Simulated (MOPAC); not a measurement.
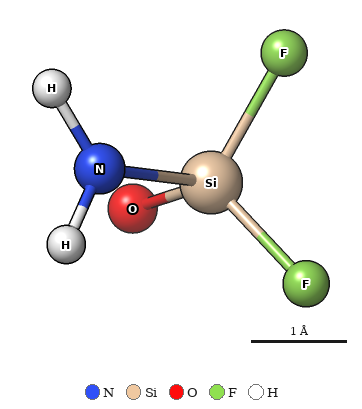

The input geometry (ball-and-stick view, seen at a tilt).

**Frequency calculation, with input and output: SiNH2OF2 (part 1 of 2)**

- system: SiNH2OF2, multiplicity 2
- method: PM7, unrestricted, dispersion built in (MOPAC 23.2.5)

The geometry was optimised with PM7.

## What the program printed
```
MOPAC v23.2.5
PM7 CALCULATION RESULTS

 *  PM7        - The PM7 Hamiltonian to be used
 *  DOUBLET    - SPIN STATE DEFINED AS A DOUBLET
 *  UHF        - UNRESTRICTED HARTREE-FOCK CALCULATION
 *  FORCE      - FORCE CALCULATION SPECIFIED
 *  THREADS=1  - MULTI-THREADING NOT USED
 *  AUX        - OUTPUT AUXILIARY INFORMATION
 *  THERMO     - THERMODYNAMIC QUANTITIES TO BE CALCULATED
DOUBLET UHF THERMO(200,600,200) FORCE PM7 AUX(PRECISION=9) THREADS=1
 F2H2NOSi, PM7
 N[Si]([O])(F)F
   ATOM   CHEMICAL          X               Y               Z
  NUMBER   SYMBOL      (ANGSTROMS)     (ANGSTROMS)     (ANGSTROMS)

     1       N         -0.34075200  *   0.64316000  *   0.79460800  *
     2      Si          0.27727300  *  -0.50219300  *  -0.58943500  *
     3       O         -0.47754400  *  -0.16137900  *  -1.74817900  *
     4       F          0.10664800  *  -1.88344100  *   0.14315000  *
     5       F          1.81827500  *  -0.20731500  *  -0.47893600  *
     6       H         -1.17246500  *   0.45828000  *   1.33491800  *
     7       H         -0.01071200  *   1.58840200  *   0.91892800  *

          CARTESIAN COORDINATES

    NO.       ATOM           X           Y           Z

     1         N         -0.3408      0.6432      0.7946
     2        Si          0.2773     -0.5022     -0.5894
     3         O         -0.4775     -0.1614     -1.7482
     4         F          0.1066     -1.8834      0.1431
     5         F          1.8183     -0.2073     -0.4789
     6         H         -1.1725      0.4583      1.3349
     7         H         -0.0107      1.5884      0.9189

           Empirical Formula: H2 N O Si F2  =     7 atoms

      MOLECULAR POINT GROUP   :   Cs

 DOUBLET STATE CALCULATION

          UHF CALCULATION, NO. OF ALPHA ELECTRONS =   16
                           NO. OF BETA  ELECTRONS =   15

          HEAT OF FORMATION =    -232.004096 KCALS/MOLE

          CARTESIAN COORDINATE DERIVATIVES

   NUMBER  ATOM         X            Y            Z

     1       N      0.031341    -0.015583     0.004917
     2      Si     -0.025438     0.020383    -0.021974
     3       O      0.004148    -0.018958    -0.006571
     4       F      0.012577     0.003773     0.002508
     5       F      0.003308    -0.003385     0.017589
     6       H     -0.010443     0.018113    -0.020284
     7       H     -0.015495    -0.004344     0.023814

 DIPOLE           X         Y         Z       TOTAL
 POINT-CHG.    -6.505     0.705    -0.000     6.543
 HYBRID        -0.558    -0.917     0.000     1.074
 SUM           -7.063    -0.212     0.000     7.066

          GRADIENT NORM =   0.07348

          MOLECULAR WEIGHT =   98.10

          ROTATIONAL CONSTANTS IN CM(-1)

          A =    0.14094841   B =    0.13371241   C =    0.13329505

           PRINCIPAL MOMENTS OF INERTIA IN UNITS OF 10**(-40)*GRAM-CM**2

          A =      198.6028   B =      209.3504   C =      210.0059

          ORIENTATION OF MOLECULE IN FORCE CALCULATION

    NO.       ATOM         X         Y         Z

     1          N      -1.7365    0.1384   -0.0001
     2         Si       0.1633    0.1384   -0.0001
     3          O       0.5564    1.5074   -0.0001
     4          F       0.4068   -0.8014   -1.2374
     5          F       0.4063   -0.8012    1.2376
     6          H      -2.2892    0.2524   -0.8364
     7          H      -2.2896    0.2454    0.8369

    FIRST DERIVATIVES WILL BE USED IN THE CALCULATION OF SECOND DERIVATIVES

          ESTIMATED TIME TO COMPLETE CALCULATION =        0.16 SECONDS

    FOR POINT-GROUP Cs   THERE ARE   2 UNIQUE SYMMETRY FUNCTIONS.

 STEP:   1 TIME =     0.01 SECS, INTEGRAL =      0.01 TIME LEFT: 172799.99
 STEP:   2 TIME =     0.00 SECS, INTEGRAL =      0.01 TIME LEFT: 172799.98
 STEP:   3 TIME =     0.00 SECS, INTEGRAL =      0.02 TIME LEFT: 172799.98
 STEP:   4 TIME =     0.00 SECS, INTEGRAL =      0.02 TIME LEFT: 172799.98
 STEP:   5 TIME =     0.01 SECS, INTEGRAL =      0.03 TIME LEFT: 172799.97
 STEP:   6 TIME =     0.00 SECS, INTEGRAL =      0.03 TIME LEFT: 172799.96
 STEP:   7 TIME =     0.00 SECS, INTEGRAL =      0.04 TIME LEFT: 172799.96
 STEP:   8 TIME =     0.00 SECS, INTEGRAL =      0.04 TIME LEFT: 172799.96
 STEP:   9 TIME =     0.00 SECS, INTEGRAL =      0.04 TIME LEFT: 172799.95
 STEP:  10 TIME =     0.00 SECS, INTEGRAL =      0.05 TIME LEFT: 172799.95
 STEP:  11 TIME =     0.00 SECS, INTEGRAL =      0.05 TIME LEFT: 172799.95
 STEP:  12 TIME =     0.00 SECS, INTEGRAL =      0.05 TIME LEFT: 172799.94
 STEP:  13                       INTEGRAL =      0.05 TIME LEFT: 172799.94
 STEP:  14                       INTEGRAL =      0.05 TIME LEFT: 172799.94
 STEP:  15                       INTEGRAL =      0.05 TIME LEFT: 172799.94
 STEP:  16 TIME =     0.00 SECS, INTEGRAL =      0.06 TIME LEFT: 172799.94
 STEP:  17 TIME =     0.01 SECS, INTEGRAL =      0.07 TIME LEFT: 172799.93
 STEP:  18 TIME =     0.00 SECS, INTEGRAL =      0.07 TIME LEFT: 172799.93
 STEP:  19                       INTEGRAL =      0.07 TIME LEFT: 172799.93
 STEP:  20                       INTEGRAL =      0.07 TIME LEFT: 172799.93
 STEP:  21                       INTEGRAL =      0.07 TIME LEFT: 172799.93

(To convert to Hartree/Bohr^2, multiply by (10^(-21) x N x a0^2)/(4.184 x 627.51) =  0.0642)

           FORCE MATRIX IN MILLIDYNES/ANGSTROM

                  N  1      Si  2       O  3       F  4       F  5       H  6
 ------------------------------------------------------------------------------
     N    1   8.431245
    Si    2   1.742238  13.655053
     O    3   0.495039   7.510865   8.247530
     F    4   0.395056   4.847981   0.393249   5.459661
     F    5   0.395851   4.845692   0.393529   0.343956   5.459661
     H    6   3.830398   0.430494   0.083745   0.044986   0.050909   4.210067
     H    7   3.831189   0.430276   0.083728   0.050610   0.044141   0.626137

                  H  7
 ------------------
     H    7   4.210067

          HEAT OF FORMATION =    -232.004096 KCALS/MOLE

          ZERO POINT ENERGY      19.529 KCAL/MOL

           NORMAL COORDINATE ANALYSIS (Total motion = 1 Angstrom)

   Root No.       1         2         3         4         5         6         7         8

                 1 A"      1 A'      2 A"      2 A'      3 A"      3 A'      4 A'      4 A"

                 159.4     160.7     244.4     262.2     326.7     347.6     619.3     778.3

           1    0.0014   -0.0121    0.0003   -0.0283    0.0001    0.1516    0.2308   -0.0003
           2    0.0118   -0.1257    0.0006   -0.0092    0.0001   -0.0221   -0.0505   -0.0004
           3    0.0717    0.0117    0.0708    0.0008    0.0425   -0.0001   -0.0001   -0.0690
           4   -0.0017    0.0173   -0.0001    0.0015   -0.0005    0.1399   -0.1279   -0.0001
           5   -0.0036    0.0375   -0.0001    0.1172   -0.0008    0.0051    0.0092   -0.0001
           6   -0.0236   -0.0040    0.0021   -0.0011   -0.0939   -0.0007    0.0004   -0.0122
           7   -0.0122    0.1295   -0.0006    0.0264    0.0004   -0.1409    0.0198    0.0002
           8    0.0001   -0.0029   -0.0005    0.1016    0.0017    0.0894   -0.0237   -0.0001
           9   -0.0297   -0.0047   -0.0524   -0.0016    0.1719    0.0003   -0.0002   -0.0065
          10    0.0684   -0.0507    0.0565    0.0017    0.0213   -0.1084   -0.0122   -0.0093
          11   -0.0055    0.0341    0.0309   -0.1165   -0.0923   -0.0334    0.0172    0.0227
          12   -0.0029   -0.0191   -0.0091    0.1814   -0.0233   -0.0258    0.0321    0.0265
          13   -0.0570   -0.0711   -0.0562    0.0003   -0.0210   -0.1079   -0.0119    0.0094
          14   -0.0008    0.0347   -0.0308   -0.1198    0.0920   -0.0337    0.0171   -0.0224
          15   -0.0059    0.0176   -0.0077   -0.1793   -0.0249    0.0266   -0.0322    0.0269
          16   -0.0382   -0.0442   -0.0527   -0.0527   -0.1255    0.1535    0.2486   -0.3696
          17    0.3642   -0.2234   -0.3640   -0.1515   -0.1869    0.0059    0.0873   -0.0045
          18    0.1474    0.0209    0.0576    0.0004    0.1055    0.0026   -0.0108    0.1992
          19    0.0463   -0.0315    0.0533   -0.0520    0.1262    0.1538    0.2490    0.3713
          20   -0.3122   -0.3256    0.3655   -0.1473    0.1880    0.0060    0.0879    0.0085
          21    0.1525    0.0290    0.0506    0.0039    0.1011   -0.0032    0.0081    0.1960

   Root No.       9        10        11        12        13        14        15

                 5 A'      6 A'      5 A"      7 A'      8 A'      6 A"      9 A'

                 793.5     841.4     926.0    1192.3    1575.7    2700.5    2732.8

           1    0.0284   -0.0360   -0.0002   -0.0024   -0.0557   -0.0002    0.0332
           2    0.0566   -0.0874   -0.0006    0.0234    0.0070   -0.0006   -0.0067
           3   -0.0007    0.0008   -0.0374   -0.0004    0.0002   -0.0536   -0.0001
           4   -0.0592   -0.0045    0.0007   -0.0358    0.0009   -0.0000    0.0014
           5    0.0501    0.0156    0.0015   -0.2291    0.0003    0.0000   -0.0002
           6   -0.0001   -0.0001    0.1669    0.0023    0.0000   -0.0006    0.0000
           7    0.0196    0.0291   -0.0003    0.0932   -0.0005   -0.0001   -0.0005
           8    0.0894    0.0518    0.0000    0.3167   -0.0005    0.0000   -0.0002
           9    0.0003   -0.0002   -0.0090   -0.0026    0.0001    0.0000    0.0001
          10    0.0257    0.0023    0.0229   -0.0102   -0.0002   -0.0001    0.0001
          11   -0.0828   -0.0213   -0.0831    0.0359    0.0003    0.0002    0.0002
          12   -0.1086   -0.0219   -0.1118    0.0454    0.0004   -0.0000    0.0001
          13    0.0262    0.0022   -0.0235   -0.0109   -0.0002    0.0002    0.0000
          14   -0.0825   -0.0215    0.0812    0.0342    0.0002   -0.0001   -0.0000
          15    0.1088    0.0220   -0.1131   -0.0464   -0.0005   -0.0000   -0.0002
          16   -0.0162    0.0385   -0.2178   -0.0251    0.3812    0.2756   -0.2490
          17   -0.2433    0.3823    0.0096   -0.1459   -0.0563   -0.0526    0.0460
          18   -0.0126    0.0079    0.1267   -0.0074   -0.2700    0.3802   -0.4101
          19   -0.0172    0.0381    0.2188   -0.0253    0.3835   -0.2725   -0.2455
          20   -0.2443    0.3817   -0.0082   -0.1463   -0.0515    0.0592    0.0532
          21    0.0163   -0.0156    0.1250    0.0098    0.2677    0.3817    0.4111

           MASS-WEIGHTED COORDINATE ANALYSIS (NORMAL COORDINATES)

   Root No.       1         2         3         4         5         6         7         8

                 1 A"      1 A'      2 A"      2 A'      3 A"      3 A'      4 A'      4 A"

                 159.4     160.7     244.4     262.2     326.7     347.6     619.3     778.3

           1    0.0071   -0.0475    0.0015   -0.0685    0.0003    0.4133    0.7160   -0.0014
           2    0.0602   -0.4942    0.0029   -0.0222    0.0002   -0.0602   -0.1568   -0.0020
           3    0.3651    0.0458    0.3563    0.0020    0.1433   -0.0004   -0.0003   -0.3740
           4   -0.0123    0.0964   -0.0004    0.0050   -0.0023    0.5399   -0.5618   -0.0005
           5   -0.0259    0.2089   -0.0010    0.4017   -0.0038    0.0198    0.0405   -0.0008
           6   -0.1703   -0.0221    0.0148   -0.0036   -0.4486   -0.0025    0.0017   -0.0938
           7   -0.0667    0.5441   -0.0035    0.0683    0.0015   -0.4104    0.0657    0.0010
           8    0.0006   -0.0122   -0.0027    0.2629    0.0059    0.2603   -0.0786   -0.0005
           9   -0.1620   -0.0198   -0.2819   -0.0042    0.6195    0.0009   -0.0008   -0.0374
          10    0.4057   -0.2320    0.3312    0.0048    0.0836   -0.3440   -0.0442   -0.0590
          11   -0.0324    0.1560    0.1811   -0.3283   -0.3624   -0.1061    0.0623    0.1434
          12   -0.0175   -0.0872   -0.0534    0.5113   -0.0915   -0.0819    0.1158    0.1672
          13   -0.3382   -0.3254   -0.3290    0.0009   -0.0826   -0.3425   -0.0431    0.0593
          14   -0.0047    0.1587   -0.1803   -0.3375    0.3612   -0.1071    0.0617   -0.1417
          15   -0.0348    0.0808   -0.0454   -0.5054   -0.0976    0.0845   -0.1164    0.1699
          16   -0.0522   -0.0466   -0.0711   -0.0342   -0.1135    0.1122    0.2069   -0.5373
          17    0.4979   -0.2356   -0.4911   -0.0983   -0.1690    0.0043    0.0727   -0.0065
          18    0.2015    0.0220    0.0777    0.0003    0.0954    0.0019   -0.0090    0.2897
          19    0.0633   -0.0332    0.0719   -0.0338    0.1141    0.1125    0.2072    0.5399
          20   -0.4268   -0.3433    0.4931   -0.0956    0.1700    0.0044    0.0732    0.0124
          21    0.2085    0.0306    0.0683    0.0025    0.0914   -0.0023    0.0067    0.2850

   Root No.       9        10        11        12        13        14        15

                 5 A'      6 A'      5 A"      7 A'      8 A'      6 A"      9 A'

                 793.5     841.4     926.0    1192.3    1575.7    2700.5    2732.8
```

The MOPAC run behind this (7 atoms in its input) took 0.1 s on one thread of Intel Xeon 6975P-C (Granite Rapids). The command was `mopac input.mop`. The host was shared with other jobs, which can slow a run.
